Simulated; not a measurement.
# TiC/MoS2/TiC: conductance against the thickness of the layer, part 4 of 6

How fast does the current through TiC/MoS2/TiC fall with each added layer? Both electrodes are TiC rock salt(111); the barrier is MoS2 3R layers (two layers in the relaxed core). In the first transport cell, after relaxation, the nearest pair of electrode and barrier is Ti–S at 2.49 Å, along the normal, at the lower face and Ti–S at 2.49 Å, along the normal, at the upper one. All share a net of side 3.17 Å, which strains the lower electrode by +3.5 % and the barrier by +0.0 %, against typed lattice constants near PBE's. The first steps treat the bulk electrodes alone.

PBE+D3(BJ) DFT, plane waves, PAW files (the session's first sound run).

So far, transmission at the Fermi level (a spin, zone mean): step 4 (T(E) of the junction) 0.183. Also channels of the lower lead: step 4 0.479.

**5. Conductance, atomic planes in the barrier 3, gap between the electrodes 8.16 Å**

Level of this step: PBE DFT, plane waves, PAW files; ballistic transmission by layer matching between semi-infinite leads.

System of this step: TiC/MoS2/TiC. The cell holds 33 atoms: 16 Ti, 14 C, 2 S and 1 Mo. Cell: a = 3.170 Å, b = 3.170 Å, c = 55.056 Å, α = 90.0°, β = 90.0°, γ = 120.0°. Regions: left electrode, 15 atoms (8 Ti and 7 C); barrier, 3 atoms (2 S and 1 Mo); right electrode, 15 atoms (8 Ti and 7 C). Vacuum lies along c.

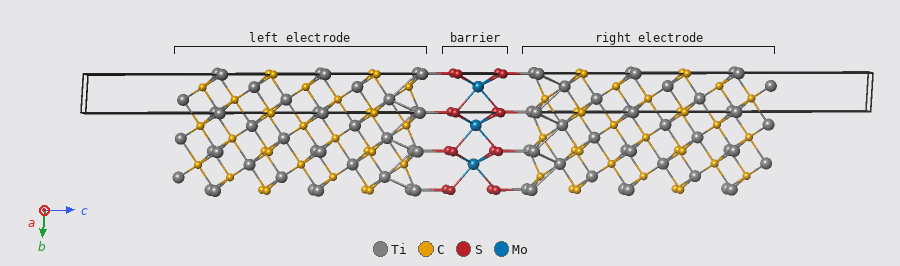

The cell of this step (titanium grey, carbon orange, sulfur red, molybdenum blue). 1×3×1 cells are drawn. Some periodic images of atoms are drawn too.

The conductance needs T(E) within ten thermal energies of the Fermi level, on steps under 1.5 kT, and a finer mesh (30×30), since the current can rest on few wavevectors.

Contents of input.yaml:

```yaml
crystal:
  lattice:
    - [3.17, 0.0, 0.0]
    - [-1.585, 2.74530053, 0.0]
    - [0.0, 0.0, 55.0563332379]
  atoms:
    - { symbol: Ti, position: [0.33333333, 0.66666667, 0.1271425027] }
    - { symbol: C, position: [0.66666667, 0.33333333, 0.1490357461] }
    - { symbol: Ti, position: [0.0, 0.0, 0.1709289895] }
    - { symbol: C, position: [0.33333333, 0.66666667, 0.1928222328] }
    - { symbol: Ti, position: [0.66666667, 0.33333333, 0.2147154762] }
    - { symbol: C, position: [0.0, 0.0, 0.2366087196] }
    - { symbol: Ti, position: [0.33333333, 0.66666667, 0.2585019629] }
    - { symbol: C, position: [0.66666667, 0.33333333, 0.2803952063] }
    - { symbol: Ti, position: [0.0, 0.0, 0.3022884497] }
    - { symbol: C, position: [0.33333333, 0.66666667, 0.324181693] }
    - { symbol: Ti, position: [0.66666667, 0.33333333, 0.3460749364] }
    - { symbol: C, position: [0.0, 0.0, 0.3679681798] }
    - { symbol: Ti, position: [0.33333333, 0.66666667, 0.3898614231] }
    - { symbol: C, position: [0.66666667, 0.33333333, 0.4117546665] }
    - { symbol: Ti, position: [0.0, 0.0, 0.4259421893] }
    - { symbol: S, position: [0.0, 0.0, 0.471177981] }
    - { symbol: Mo, position: [0.66666667, 0.33333333, 0.4999978517] }
    - { symbol: S, position: [0.0, 0.0, 0.5287666043] }
    - { symbol: Ti, position: [0.0, 0.0, 0.5740684199] }
    - { symbol: C, position: [0.33333333, 0.66666667, 0.5882453335] }
    - { symbol: Ti, position: [0.66666667, 0.33333333, 0.6101385769] }
    - { symbol: C, position: [0.0, 0.0, 0.6320318202] }
    - { symbol: Ti, position: [0.33333333, 0.66666667, 0.6539250636] }
    - { symbol: C, position: [0.66666667, 0.33333333, 0.675818307] }
    - { symbol: Ti, position: [0.0, 0.0, 0.6977115503] }
    - { symbol: C, position: [0.33333333, 0.66666667, 0.7196047937] }
    - { symbol: Ti, position: [0.66666667, 0.33333333, 0.7414980371] }
    - { symbol: C, position: [0.0, 0.0, 0.7633912804] }
    - { symbol: Ti, position: [0.33333333, 0.66666667, 0.7852845238] }
    - { symbol: C, position: [0.66666667, 0.33333333, 0.8071777672] }
    - { symbol: Ti, position: [0.0, 0.0, 0.8290710105] }
    - { symbol: C, position: [0.33333333, 0.66666667, 0.8509642539] }
    - { symbol: Ti, position: [0.66666667, 0.33333333, 0.8728574973] }
kpoints:
  mp_grid: { grid: [12, 12, 1] }
scf:
  occupations: { method: fermi_dirac, width: 0.1 }
  max_iter: 150
hamiltonian:
  xc: pbe
output:
  transmission:
    kmesh: [30, 30]
    e_range: [-0.26, 0.27]
    de: 0.0375
    leads: [[6, 8], [25, 27]]
```

On the command line:

```console
dft run input.yaml --threads 4 --pin off --max-ram 10240MiB --backend cpu --events-out ev --progress --plain --runs-dir out
```

Numbers of over 12 decimals in the logs are rounded to 6 here.

Output:

```text
[...]
Crystal: 33 atoms, lattice volume = 479.133 Å³
Basis set: ecut = 420 eV, 9341 PW (Γ)
Bands: 170, of which v1, the nominal top of the filled ones, is band 137 counted from 1 (136 counted from 0)
Symmetry: 6 space group operations
[...]
k-points: 19 of 144 (time reversal used)
[...]
SCF iter   1: F=—  HF=-50290.536054 eV  |F-HF|=—  |Δ(HF+E_count)|=         —  Δρ=1.19e-2  dr2=4.42e1  ethr=1.77e-3  ⟨swp⟩=6.8  Hψ=13237  notcnv=0
[...]
SCF iter  11: F=-50290.199138 eV  HF=-50290.199139 eV  |F-HF|=3.06e-8  |Δ(HF+E_count)|=   4.56e-8  Δρ=2.65e-6  dr2=7.26e-8  ethr=3.65e-11  ⟨swp⟩=10.2  Hψ=9271  notcnv=0
SCF 1 converged in 11 iterations: F = -50290.199138 eV  dr2 = 7.26e-8
[...]
transmission: 312 of 3094 steps passed
transmission: 626 of 3094 steps passed
[...]
transmission: 3094 of 3094 steps passed
SCF converged after 11 iterations
Free energy (F): -50290.199138 eV
[...]
Internal energy: -50289.650266 eV  (E = F + TS)
E sigma→0 (E₀):  -50289.924702 eV
Entropy (-TS):   -0.548872 eV (-16.632 meV/atom)
Fermi energy:    10.208472 eV
[...]
--- Band table (eV; the first three rows and the last of 19) ---
  k-point 0: bands = [... 133 lower, 10.5363, 10.5363, 10.5401, 10.5401, 10.7425, 10.7447, 10.8077, 10.8077, ... 29 higher]
  k-point 1: bands = [... 133 lower, 10.1547, 10.1812, 10.4034, 10.4362, 10.5033, 10.5093, 10.7219, 10.7486, ... 29 higher]
  k-point 2: bands = [... 133 lower, 9.8996, 9.9202, 10.0435, 10.0681, 10.2536, 10.4747, 10.5401, 10.6096, ... 29 higher]
  k-point 18: bands = [... 133 lower, 9.7482, 9.9249, 10.1251, 10.1255, 10.5472, 10.5476, 10.5819, 10.7179, ... 29 higher]
--- Transmission ---
  basis      : 85 plane waves across, 34 finite elements along
  points     : 91, standing for a mesh of 30 x 30
  filling    : by the input's occupations and mesh, since the crystals that have channels conduct as metals do. If one of these is a semiconductor, that mesh has misplaced its level
[...]
filled         : 36.8 meV under the level at which it is neutral
    channels       : 4.433333e-1 a spin
    conductance    : 3.6442e14 S/m² at 300 K; may be off by some 0.0 % by where its bands' edges are placed, 9.1 % from the k-mesh, 8.5 % from the distance to neutral
    slowest decay  : 0.0189 /Å at (0.1333, 0.0333)
[...]
filled         : 37.7 meV under the level at which it is neutral
    channels       : 4.433333e-1 a spin
[...]
slowest decay  : 0.0185 /Å at (0.1333, 0.0333)
  junction   : crystal 0 to crystal 1, 16.57 to 38.34 Å
    transmission   : 8.679243e-2 a spin
    conductance    : 7.7525e13 S/m² at 300 K (6.5604e13 on every other point, 7.8996e13 on every other energy)
    error estimate : 1.9 % from the energy spacing and 1.1 % from band edges of the leads and from resonances (wavevectors taken as independent; lower de), 20.4 % from the k-mesh, 12.0 % from the steps of its leads' Hamiltonians or their offsets (lay more layers), 32.8 % from the distance to neutral
    resistance     : 1.0152e-2 Ω µm² beyond half of each lead's own
```

The job ended after 2.9 min (4 threads of Arm Neoverse V1, shared host; peak memory 2.5 GiB).

Numbers from this step:

```yaml
free_energy: -50290.1991 eV
fermi_energy: 10.21 eV
transmission_at_the_fermi_level_a_spin_zone_mean: 0.08679
channels_of_the_lower_lead: 0.4433
channels_of_the_upper_lead: 0.4433
potential_step_in_the_lower_lead: 5.2 meV
ballistic_conductance_of_the_lower_lead: 3.64e14 S/m²
potential_step_in_the_upper_lead: 7.3 meV
ballistic_conductance_of_the_upper_lead: 3.64e14 S/m²
junction_conductance: 7.75e13 S/m²
error_estimates_by_source_in_the_log_s_order: 1.9, 1.1, 20.4, 12, 32.8 %
resistance_area_product_beyond_the_leads: 0.01015 Ω um²
```

One spin. Transmission, zone mean against energy, zero at the Fermi level:

```csv
energy (eV),"transmission, zone mean"
-0.260,0.0158
-0.223,0.0285
-0.185,0.0336
-0.147,0.0451
-0.110,0.0346
-0.072,0.0378
-0.035,0.0628
0.003,0.0868
0.040,0.113
0.077,0.142
0.115,0.200
0.152,0.251
0.190,0.257
0.228,0.232
0.265,0.227
```

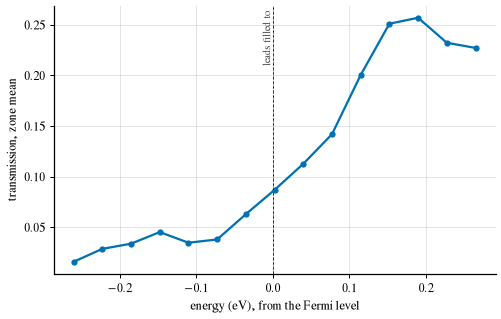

Transmission, zone mean against energy.

One spin. The open channels, zone mean by energy, zero at the Fermi level:

```csv
energy (eV),lower lead,upper lead
-0.260,0.29,0.29
-0.223,0.27,0.27
-0.185,0.303,0.303
-0.147,0.317,0.317
-0.110,0.317,0.317
-0.072,0.343,0.343
-0.035,0.337,0.337
0.003,0.443,0.443
0.040,0.457,0.457
0.077,0.47,0.463
0.115,0.51,0.51
0.152,0.497,0.497
0.190,0.523,0.523
0.228,0.53,0.53
0.265,0.587,0.587
```

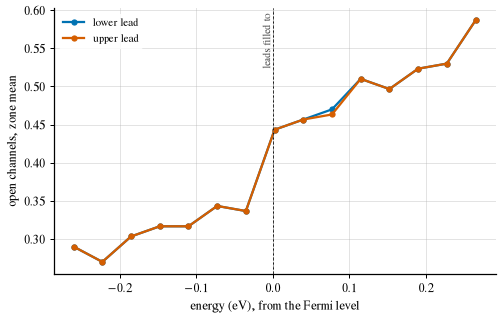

Open channels, zone mean, plotted against energy.

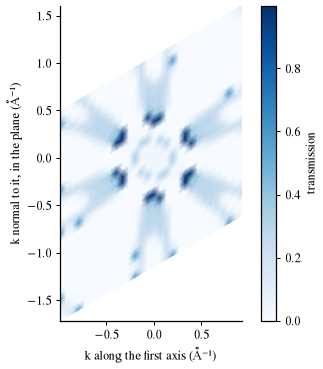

Transmission over k1 and k2. At 0.0025 eV from the Fermi level.

G = 7.8e13 S/m² (1/G = 0.0129 Ω µm²). The largest error estimate is 33 %, from the leads' distance from neutrality. In the worse lead the potential repeats within 7.3 meV, which the program lets pass, though it still puts 12 % of error on the junction's conductance through them. By hand, Landauer's formula with T at one energy: G = (e²/h) ΣT / A = 3.874e-5 S × 0.174 / 8.703 Å² = 7.7e13 S/m², with T summed over both spins. The printed value averages T over the Fermi window and is 1.0 times this.

**6. Conductance, 36 atoms**

System of this step: TiC/MoS2/TiC. The cell holds 36 atoms: 16 Ti, 14 C, 4 S and 2 Mo. Its edges and angles: a = 3.170 Å, b = 3.170 Å, c = 60.990 Å, α = 90.0°, β = 90.0°, γ = 120.0°. Regions: left electrode, 15 atoms (8 Ti and 7 C); barrier, 6 atoms (4 S and 2 Mo); right electrode, 15 atoms (8 Ti and 7 C). Vacuum lies along c.

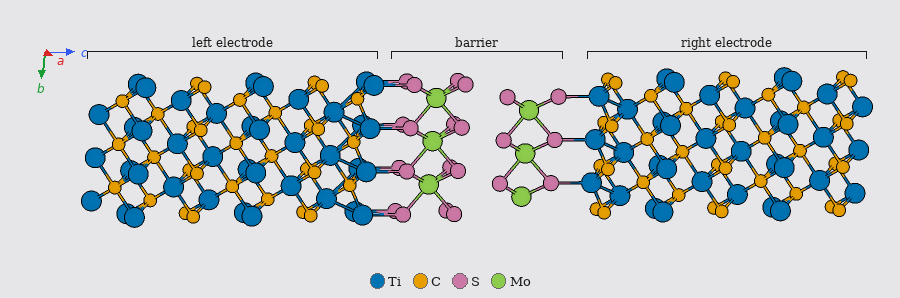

The cell of this step (titanium blue, carbon orange, sulfur pink, molybdenum green). Bonds to atoms that aren't drawn are left out. 1×3×1 cells are drawn. Some periodic images of atoms are drawn too.

Barrier layers are added or taken out in the middle, and the relaxed faces stay.

Contents of input.yaml:

```yaml
crystal:
  lattice:
    - [3.17, 0.0, 0.0]
    - [-1.585, 2.74530053, 0.0]
    - [0.0, 0.0, 60.9899880941]
  atoms:
    - { symbol: Ti, position: [0.33333333, 0.66666667, 0.114772936] }
    - { symbol: C, position: [0.66666667, 0.33333333, 0.1345362076] }
    - { symbol: Ti, position: [0.0, 0.0, 0.1542994793] }
    - { symbol: C, position: [0.33333333, 0.66666667, 0.1740627509] }
    - { symbol: Ti, position: [0.66666667, 0.33333333, 0.1938260226] }
    - { symbol: C, position: [0.0, 0.0, 0.2135892942] }
    - { symbol: Ti, position: [0.33333333, 0.66666667, 0.2333525659] }
    - { symbol: C, position: [0.66666667, 0.33333333, 0.2531158375] }
    - { symbol: Ti, position: [0.0, 0.0, 0.2728791092] }
    - { symbol: C, position: [0.33333333, 0.66666667, 0.2926423808] }
    - { symbol: Ti, position: [0.66666667, 0.33333333, 0.3124056524] }
    - { symbol: C, position: [0.0, 0.0, 0.3321689241] }
    - { symbol: Ti, position: [0.33333333, 0.66666667, 0.3519321957] }
    - { symbol: C, position: [0.66666667, 0.33333333, 0.3716954674] }
    - { symbol: Ti, position: [0.0, 0.0, 0.3845027003] }
    - { symbol: S, position: [0.0, 0.0, 0.4253375472] }
    - { symbol: Mo, position: [0.66666667, 0.33333333, 0.4513535615] }
    - { symbol: S, position: [0.0, 0.0, 0.476916896] }
    - { symbol: S, position: [0.66666667, 0.33333333, 0.5230732206] }
    - { symbol: Mo, position: [0.33333333, 0.66666667, 0.5486425599] }
    - { symbol: S, position: [0.66666667, 0.33333333, 0.5746124294] }
    - { symbol: Ti, position: [0.66666667, 0.33333333, 0.6155068767] }
    - { symbol: C, position: [0.0, 0.0, 0.6283045326] }
    - { symbol: Ti, position: [0.33333333, 0.66666667, 0.6480678043] }
    - { symbol: C, position: [0.66666667, 0.33333333, 0.6678310759] }
    - { symbol: Ti, position: [0.0, 0.0, 0.6875943476] }
    - { symbol: C, position: [0.33333333, 0.66666667, 0.7073576192] }
    - { symbol: Ti, position: [0.66666667, 0.33333333, 0.7271208908] }
    - { symbol: C, position: [0.0, 0.0, 0.7468841625] }
    - { symbol: Ti, position: [0.33333333, 0.66666667, 0.7666474341] }
    - { symbol: C, position: [0.66666667, 0.33333333, 0.7864107058] }
    - { symbol: Ti, position: [0.0, 0.0, 0.8061739774] }
    - { symbol: C, position: [0.33333333, 0.66666667, 0.8259372491] }
    - { symbol: Ti, position: [0.66666667, 0.33333333, 0.8457005207] }
    - { symbol: C, position: [0.0, 0.0, 0.8654637924] }
    - { symbol: Ti, position: [0.33333333, 0.66666667, 0.885227064] }
kpoints:
  mp_grid: { grid: [12, 12, 1] }
scf:
  occupations: { method: fermi_dirac, width: 0.1 }
  max_iter: 150
hamiltonian:
  xc: pbe
output:
  transmission:
    kmesh: [30, 30]
    e_range: [-0.26, 0.27]
    de: 0.0375
    leads: [[6, 8], [28, 30]]
```

Output:

```text
[...]
Crystal: 36 atoms, lattice volume = 530.772 Å³
Basis set: ecut = 420 eV, 10343 PW (Γ)
Bands: 186, of which v1, the nominal top of the filled ones, is band 150 counted from 1 (149 counted from 0)
Symmetry: 6 space group operations
[...]
k-points: 19 of 144 (time reversal used)
[...]
SCF iter   1: F=—  HF=-57053.350029 eV  |F-HF|=—  |Δ(HF+E_count)|=         —  Δρ=1.16e-2  dr2=7.35e1  ethr=1.77e-3  ⟨swp⟩=6.8  Hψ=14307  notcnv=0
[...]
SCF iter  13: F=-57052.843102 eV  HF=-57052.843102 eV  |F-HF|=8.23e-8  |Δ(HF+E_count)|=   7.97e-9  Δρ=1.87e-6  dr2=9.34e-8  ethr=3.33e-11  ⟨swp⟩=5.5  Hψ=10612  notcnv=0
SCF 1 converged in 13 iterations: F = -57052.843102 eV  dr2 = 9.34e-8
[...]
transmission: 393 of 3913 steps passed
transmission: 788 of 3913 steps passed
[...]
transmission: 3913 of 3913 steps passed
SCF converged after 13 iterations
Free energy (F): -57052.843102 eV
[...]
Internal energy: -57052.242676 eV  (E = F + TS)
E sigma→0 (E₀):  -57052.542889 eV
Entropy (-TS):   -0.600427 eV (-16.679 meV/atom)
Fermi energy:    10.402920 eV
[...]
--- Band table (eV; the first three rows and the last of 19) ---
  k-point 0: bands = [... 146 lower, 10.7327, 10.7327, 10.7361, 10.7361, 10.9387, 10.9419, 11.0023, 11.0023, ... 32 higher]
  k-point 1: bands = [... 146 lower, 10.3608, 10.3753, 10.6113, 10.6341, 10.7011, 10.7047, 10.9271, 10.9369, ... 32 higher]
  k-point 2: bands = [... 146 lower, 10.1071, 10.1124, 10.2537, 10.2587, 10.5470, 10.5925, 10.7777, 10.8101, ... 32 higher]
  k-point 18: bands = [... 146 lower, 10.0487, 10.1366, 10.3196, 10.3199, 10.7263, 10.7417, 10.7421, 10.7641, ... 32 higher]
--- Transmission ---
  basis      : 85 plane waves across, 43 finite elements along
  points     : 91, standing for a mesh of 30 x 30
[...]
filled         : 38.5 meV under the level at which it is neutral
    channels       : 4.433333e-1 a spin
[...]
slowest decay  : 0.0182 /Å at (0.1333, 0.0333)
[...]
filled         : 39.0 meV under the level at which it is neutral
    channels       : 4.433333e-1 a spin
[...]
slowest decay  : 0.0180 /Å at (0.1333, 0.0333)
  junction   : crystal 0 to crystal 1, 16.57 to 44.27 Å
    transmission   : 1.030829e-1 a spin
[...]
resistance     : 8.8816e-3 Ω µm² beyond half of each lead's own
```

The job ended after 3.8 min (4 threads; peak memory 2.9 GiB; 14 min of CPU time).

Numbers from this step:

```yaml
free_energy: -57052.8431 eV
fermi_energy: 10.40 eV
transmission_at_the_fermi_level_a_spin_zone_mean: 0.1031
potential_step_in_the_lower_lead: 7 meV
ballistic_conductance_of_the_lower_lead: 3.63e14 S/m²
potential_step_in_the_upper_lead: 8.4 meV
ballistic_conductance_of_the_upper_lead: 3.62e14 S/m²
junction_conductance: 8.59e13 S/m²
error_estimates_by_source_in_the_log_s_order: 1.2, 0, 19.3, 21.7, 14.5 %
resistance_area_product_beyond_the_leads: 0.008882 Ω um²
```

One spin. Transmission, zone mean against energy, zero at the Fermi level:

```csv
energy (eV),"transmission, zone mean"
-0.260,2.3e-4
-0.223,2.1e-4
-0.185,0.0150
-0.147,0.0529
-0.110,0.0901
-0.072,0.118
-0.035,0.104
0.003,0.103
0.040,0.0851
0.077,0.0621
0.115,0.0436
0.152,0.0395
0.190,0.0327
0.228,0.0221
0.265,0.0214
```

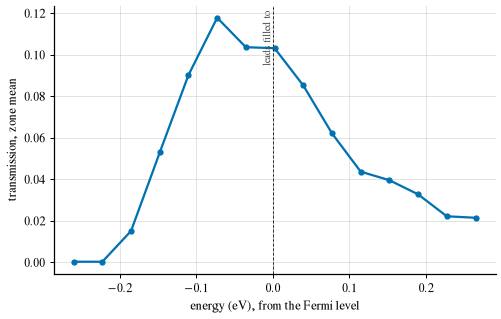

Transmission, zone mean, plotted against energy.

One spin. Open channels, zone mean against energy, zero at the Fermi level:

```csv
energy (eV),lower lead,upper lead
-0.260,0.297,0.297
-0.223,0.27,0.27
-0.185,0.303,0.303
-0.147,0.317,0.317
-0.110,0.317,0.317
-0.072,0.343,0.343
-0.035,0.323,0.323
0.003,0.443,0.443
0.040,0.457,0.457
0.077,0.463,0.463
0.115,0.51,0.497
0.152,0.497,0.497
0.190,0.523,0.517
0.228,0.53,0.53
0.265,0.587,0.587
```

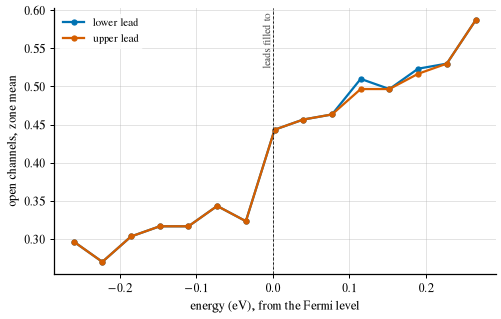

Open channels, zone mean against energy.

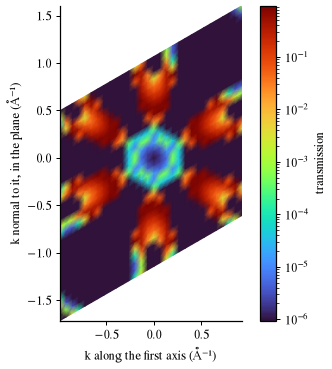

Transmission over k1 and k2. At 0.0025 eV from the Fermi level; zeros and values more than six decades under the largest are shown at that floor.

G = 8.6e13 S/m² (1/G = 0.0116 Ω µm²), 1.1 times the step before of this kind, a change inside the error estimates. The largest error estimate is 22 %, from the leads' potential steps. In the worse lead the potential repeats within 8.4 meV, which the program lets pass, though it still puts 22 % of error on the junction's conductance through them.

(Part 4 of 6 ends here.)

[Logs are printed without paths, hosts, clocks, repeated set-up lines and the standing remarks that a program may print on its own settings, such as how far it seeks lower states.]

[Hosts, paths, dates, database ids (printed as entryN), source tags and the programs' standing remarks are cut or masked in the printed files.]
